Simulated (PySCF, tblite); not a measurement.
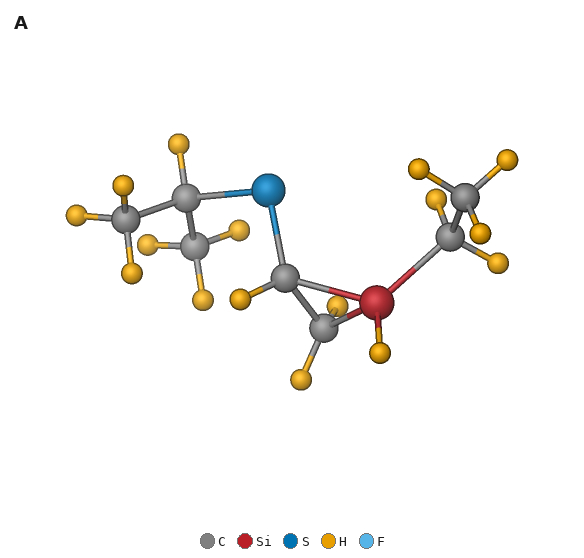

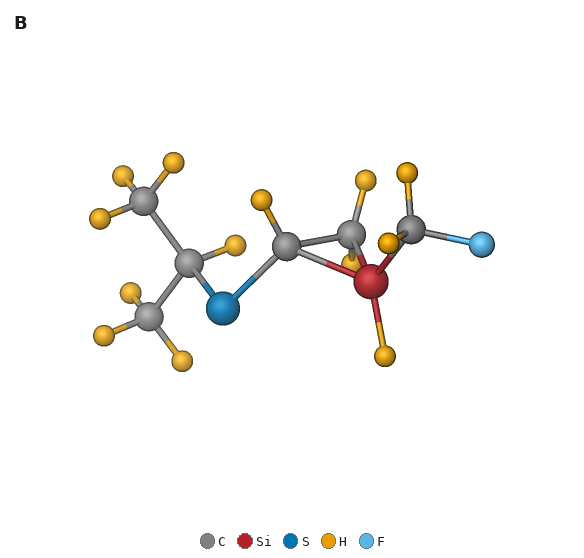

Two related species, optimised with GFN2-xTB; properties computed with PySCF 2.14.0. Both: charge 0, singlet.

Question. Identify both.

Answer. A is C7H16SSi (CC[Si@@H]1C[C@@H]1SC(C)C), B is C6H13FSSi (CC(C)S[C@@H]1C[Si@H]1CF).

Compare them. With PBE0/pcSseg-1: dipole moment (D), HOMO–LUMO gap (eV), HOMO energy (Kohn–Sham orbital) (eV), shielding of Si (ppm), Hirshfeld charge of Si (e), IAO charge of Si (e). With GFN2-xTB: mean Si–C length (Å), mean Si–H length (Å).

```tsv
quantity	A	B
dipole moment (D)	0.91	2.01
HOMO–LUMO gap (eV)	6.61	6.36
HOMO energy (Kohn–Sham orbital) (eV)	−6.05	−6.29
shielding of Si (ppm)	466.2	462.0
Hirshfeld charge of Si (e)	0.34	0.34
IAO charge of Si (e)	0.80	0.81
mean Si–C length (Å)	1.891	1.895
mean Si–H length (Å)	1.456	1.449
```

Each is one conformer, and GFN2-xTB frequency runs at these geometries show minima.

The geometry is semi-empirical. Around Si such bond lengths and angles can be off by a tenth of an ångström or more and by several degrees, and values that hang on the shape move with them.

Wall time of the runs with 22 to 25 atoms in the input: PBE0/pcSseg-1 NMR shielding in PySCF (2 runs), 98 s to 1.9 min each. They ran on one thread of Arm Neoverse N1. Each time covers all that its run computed. The hosts were shared, so the times are rough.
